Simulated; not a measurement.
## Amorphous C: valence band and core levels

Wanted: XPS lines and valence band of amorphous C, from a random start taken through short hot and cool dynamics.

Program: an electronic-structure code. Level of theory: DFT, PBE, plane-wave PAW, scalar-relativistic; PAW set soft_1. Results are calculated unless marked as measured.

## Step 1: The structure

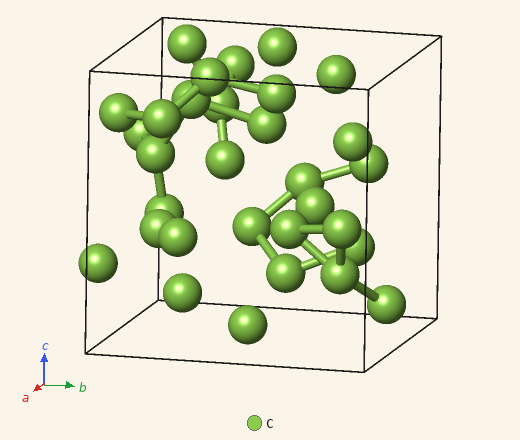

The cell as given, slightly off an axis (carbon green). Bonds to atoms that aren't drawn are left out. Some periodic images of atoms are drawn too.

The cell holds 30 atoms: 30 C. Cell: a = 6.128 Å, b = 6.128 Å, c = 6.128 Å, α = 90.0°, β = 90.0°, γ = 90.0°. How the cell was made: glass; density 2.6 g/cm³; hottest run set to 3500 K; random start, relaxed, three short dynamics runs, relaxed.

## Step 2: Relaxing the atoms

Random starting positions are first pushed apart, with loose settings.

Input file input.yaml:

```yaml
crystal:
  lattice:
    - [6.1281413518, 0.0, 0.0]
    - [0.0, 6.1281413518, 0.0]
    - [0.0, 0.0, 6.1281413518]
  atoms:
    - { symbol: C, position: [0.5118216247, 0.9504636963, 0.1441596127] }
    - { symbol: C, position: [0.9486494471, 0.311831452, 0.423326449] }
    - { symbol: C, position: [0.0275591132, 0.7535131087, 0.5381433132] }
    - { symbol: C, position: [0.3297317165, 0.7884287034, 0.3031948293] }
    - { symbol: C, position: [0.4534978895, 0.1340416972, 0.4031129864] }
    - { symbol: C, position: [0.2034552407, 0.2623133404, 0.7503646726] }
    - { symbol: C, position: [0.280408758, 0.4851909744, 0.9807371998] }
    - { symbol: C, position: [0.276891204, 0.1606520088, 0.9699254132] }
    - { symbol: C, position: [0.5160685855, 0.1158656125, 0.6234897555] }
    - { symbol: C, position: [0.7766831143, 0.6130033011, 0.9172977048] }
    - { symbol: C, position: [0.0395928767, 0.5285892633, 0.4593358829] }
    - { symbol: C, position: [0.0623495791, 0.6413281691, 0.8526328385] }
    - { symbol: C, position: [0.5929410181, 0.2600974477, 0.839881521] }
    - { symbol: C, position: [0.5094958815, 0.5108888845, 0.7530302077] }
    - { symbol: C, position: [0.8612834962, 0.8765370964, 0.4719097194] }
    - { symbol: C, position: [0.2740483886, 0.0070918286, 0.6457208956] }
    - { symbol: C, position: [0.7199093835, 0.8355692165, 0.2818778274] }
    - { symbol: C, position: [0.8312748347, 0.0627179226, 0.8254878134] }
    - { symbol: C, position: [0.1645072665, 0.3751469965, 0.3167381666] }
    - { symbol: C, position: [0.6913370353, 0.1785718782, 0.3962561622] }
    - { symbol: C, position: [0.7252939381, 0.6538660111, 0.4312267488] }
    - { symbol: C, position: [0.3417947239, 0.5436692897, 0.1962968851] }
    - { symbol: C, position: [0.4209213946, 0.6649842464, 0.455928963] }
    - { symbol: C, position: [0.5865183268, 0.8396846036, 0.7264736103] }
    - { symbol: C, position: [0.3141338956, 0.3130478588, 0.5766997163] }
    - { symbol: C, position: [0.6896301554, 0.5003564307, 0.0770838085] }
    - { symbol: C, position: [0.4884492271, 0.2128309953, 0.1326962975] }
    - { symbol: C, position: [0.8412279927, 0.3900745519, 0.9746928129] }
    - { symbol: C, position: [0.9050025708, 0.0168272847, 0.3035089266] }
    - { symbol: C, position: [0.9990258823, 0.2621467962, 0.8490445219] }
kpoints:
  mp_grid: { grid: [1, 1, 1] }
scf:
  occupations: { method: fermi_dirac, width: 0.1 }
  n_extra_bands: 21
hamiltonian:
  xc: pbe
  pseudopotentials: { kind: paw, paw: { folder: soft_1 } }
output:
  forces: true
basis:
  ecutwfc: 320
relax:
  f_tol: 0.2
  max_steps: 25
```

Run with:

```bash
$ dft run input.yaml --threads 8 --pin off --max-ram 23552MiB --backend cpu --events-out ev --progress --plain --runs-dir out
```

Numbers of over 12 decimals in the logs are rounded to 6 here.

The log of the run:

```text
Warning: basis.ecutwfc = 320 eV is below the records' recommended 420 eV, and the density's cutoff is lower with it unless basis.ecutrho_ratio is high enough to keep the records' density cutoff: compare with a run at a higher cutoff
scf.n_extra_bands = 21 over 60 filled bands (N_el = 120.0): the run solves 81 bands
Engine: dft, aarch64-unknown-linux-gnu
Pseudopotentials: kind: paw
Pseudopotential: C, paw, valence charge 4, recommended cutoff 420 eV (normal), soft_1/C.paw
Functional definition: PBE
  parameter kappa = 0.804
  parameter beta = 0.066725
  exchange = pbe_x(kappa = kappa, mu = beta*pi^2/3)
  correlation = pbe_c(beta = beta)
Crystal: 30 atoms, lattice volume = 230.137 Å³
Basis set: ecut = 320 eV, 2945 PW (Γ), exchange–correlation on 72×72×72 points (8 copies of the dense FFT grid, shifted against one another)
Bands: 81, of which v1, the nominal top of the filled ones, is band 60 counted from 1 (59 counted from 0)
Symmetry: 1 space group operations
Space group: P1 (ITA 1), of the structure as read, at distance tolerance 6.1e-5 Å
k-points: 1
Non-local potential: C, projectors of the file, l = 0: 2, l = 1: 2, l = 2: 1
PAW form: soft (Blöchl's): semilocal exchange-correlation on the pseudo side does not see the compensation charge
PAW one-centre angular grid: C, 110 points (default); XC on 64 Gauss nodes
Initial density: superposition of atomic densities (chi_scale 0.1, normalization cell)
Initial wavefunctions: pseudopotential atomic-orbital guess
Functional: x = pbe(κ = 0.804, μ = 0.219515), c = pbe(β = 0.066725)
SCF iter   1: F=—  HF=-7442.119532 eV  |F-HF|=—  |Δ(HF+E_count)|=         —  Δρ=1.06e-1  dr2=2.91e1  ethr=3.10e-3  ⟨swp⟩=5.0  Hψ=330  notcnv=0
preconditioner: auto → Resta (q_TF=auto, 2.448 Å⁻¹)  ε∞=6.9  [insulator: Δε(μ)=0.500 eV  Ē_g=11.026 eV  σ=0.100 eV  W_gap=0.85  n_scr=56 (ndim 8)  ℏωp=26.8 eV  f_vac=0.000  D(μ)=3.98/eV (n_scr^D=18)  ε∞_Penn≈6.9]
SCF iter   2: F=—  HF=-7436.717411 eV  |F-HF|=—  |Δ(HF+E_count)|=    5.40e0  Δρ=5.54e-2  dr2=7.51e0  ethr=3.10e-3  ⟨swp⟩=2.0  Hψ=173  notcnv=0  defer=1
SCF iter   3: F=—  HF=-7434.640536 eV  |F-HF|=—  |Δ(HF+E_count)|=    2.08e0  Δρ=1.11e-2  dr2=3.58e-1  ethr=3.10e-3  ⟨swp⟩=2.0  Hψ=160  notcnv=0  defer=1
SCF iter   4: F=—  HF=-7434.637202 eV  |F-HF|=—  |Δ(HF+E_count)|=   3.33e-3  Δρ=5.02e-3  dr2=6.64e-2  ethr=2.98e-4  ⟨swp⟩=3.0  Hψ=142  notcnv=0  defer=1
SCF iter   5: F=—  HF=-7434.635449 eV  |F-HF|=—  |Δ(HF+E_count)|=   1.75e-3  Δρ=1.32e-3  dr2=5.30e-3  ethr=5.54e-5  ⟨swp⟩=1.0  Hψ=80  notcnv=0  defer=1
SCF iter   6: F=—  HF=-7434.637896 eV  |F-HF|=—  |Δ(HF+E_count)|=   2.45e-3  Δρ=6.08e-4  dr2=1.14e-3  ethr=4.41e-6  ⟨swp⟩=2.0  Hψ=127  notcnv=0  defer=1
SCF iter   7: F=—  HF=-7434.638101 eV  |F-HF|=—  |Δ(HF+E_count)|=   2.05e-4  Δρ=1.51e-4  dr2=8.56e-5  ethr=9.49e-7  ⟨swp⟩=3.0  Hψ=159  notcnv=0  defer=1
[...]
relax step   2: F+E_penalty+E_count = -7446.15167460 eV  Δ(F+E_penalty+E_count) = -1.151e1 eV  max|allowed force component| = 6.800e0 eV/Å  Δτ_max = 0.1963 Å  (6 SCF iters, dr2 threshold 1.00e-4 eV, accepted)
relax step   5: F+E_penalty+E_count = -7470.54422766 eV  Δ(F+E_penalty+E_count) = -5.325e0 eV  max|allowed force component| = 5.342e0 eV/Å  Δτ_max = 0.1952 Å  (8 SCF iters, dr2 threshold 1.00e-4 eV, accepted)
relax step  10: F+E_penalty+E_count = -7485.38674825 eV  Δ(F+E_penalty+E_count) = -1.154e0 eV  max|allowed force component| = 1.514e0 eV/Å  Δτ_max = 0.1961 Å  (7 SCF iters, dr2 threshold 1.00e-4 eV, accepted)
relax step  15: F+E_penalty+E_count = -7487.50742358 eV  Δ(F+E_penalty+E_count) = -2.502e-1 eV  max|allowed force component| = 6.621e-1 eV/Å  Δτ_max = 0.1023 Å  (6 SCF iters, dr2 threshold 9.58e-5 eV, accepted)
relax step  20: F+E_penalty+E_count = -7489.93423274 eV  Δ(F+E_penalty+E_count) = -5.709e-1 eV  max|allowed force component| = 1.622e0 eV/Å  Δτ_max = 0.2000 Å  (7 SCF iters, dr2 threshold 1.00e-4 eV, accepted)
relax step  25: F+E_penalty+E_count = -7492.14415149 eV  Δ(F+E_penalty+E_count) = -3.257e-1 eV  max|allowed force component| = 7.688e-1 eV/Å  Δτ_max = 0.0736 Å  (10 SCF iters, accepted)
Step failed. What follows is not a result of the run: it is the report of the last solve that finished, which converged after 10 SCF iterations.
Free energy (F): -7492.144151 eV
Harris-Foulkes:  -7492.144151 eV  (|F-HF|=4.86e-9)
Internal energy: -7492.091640 eV  (E = F + TS)
E sigma→0 (E₀):  -7492.117896 eV
Entropy (-TS):   -0.052512 eV (-1.750 meV/atom)
Fermi energy:    8.683718 eV
--- Per-component energies (eV) ---
  E_band       = -37.221608
  E_kinetic    = 2682.948251
  E_local      = -3993.679443  (includes V_loc(G=0)·N_el)
  E_nonlocal   = 700.602854
  E_hartree    = 1275.098243
  E_xc         = -1418.274408
  E_vxc        = -1748.541395  (∫ρ·V_xc dr)
  E_paw        = -2997.058869  (= ΣΔE_a)
  E_vpaw       = -228.748306  (= ΣTr[D̂ρ^β])
  E_aug_tail   = 0.002119  (compensation charges beyond the density's cutoff)
  E_ewald      = -3741.730388
  E_smearing   = -0.052512  (= −TS)
  E_closure    = 0.000000  (closes the sum)
  Σ components = -7492.144151   (vs F -7492.144151, Δ=0.00e0)
--- Forces (eV/Å), atoms counted from 1 ---
  atom   1  C      0.10352359     0.26025157     0.27215340
  atom   2  C      0.20356046     0.73699949    -0.05570913
  atom   3  C     -0.24395660     0.25232819    -0.17197657
  atom   4  C      0.13838321    -0.51255271    -0.28867886
  atom   5  C      0.27345476    -0.28366505    -0.57104934
  atom   6  C      0.01736987    -0.12988458    -0.12259544
  atom   7  C     -0.24454087     0.09144678     0.54632302
  atom   8  C      0.48021948    -0.01896072     0.76880312
[...]
atom  27  C     -0.02976406     0.18547278     0.06802076
  atom  28  C     -0.54263647    -0.06042581    -0.09273697
  atom  29  C     -0.22168903    -0.06535452    -0.03599761
  atom  30  C      0.03035681     0.20970617     0.10105504
  max |Σ_I F_I| component: 8.48e-5 eV/Å
End of that report.
Error: geometry relaxation did not converge after 25 steps: max|allowed force component| = 7.69e-1 eV/Å (threshold 2.0e-1). Raise `relax.max_steps` over both its present limit and 25, loosen `relax.f_tol`, or start from a geometry closer to equilibrium. Where this run's directory can be resumed (`checkpoint.write`), a resume goes on for up to `relax.max_steps` more
```

It took 7.6 s on 8 threads of Arm Neoverse V2, shared host; peak memory 0.3 GiB.

The run stopped before the relaxation met all its tests.

The program's message: “Error: geometry relaxation did not converge after 25 steps: max|allowed force component| = 7.69e-1 eV/Å (threshold 2.0e-1). Raise `relax.max_steps` over both its present limit and 25, loosen `relax.f_ …”

(Part 1 of 7 ends here.)

[Logs are printed without paths, hosts, clocks, repeated set-up lines and the standing remarks that a program may print on its own settings, such as how far it seeks lower states.]

[Hosts, paths, dates, database ids (printed as entryN), source tags and the programs' standing remarks are cut or masked in the printed files.]

[Maps of the electrostatic potential energy from the program leave out the sawtooth potential of an applied field or a dipole correction, so their vacuum need not be flat; work functions include it.]
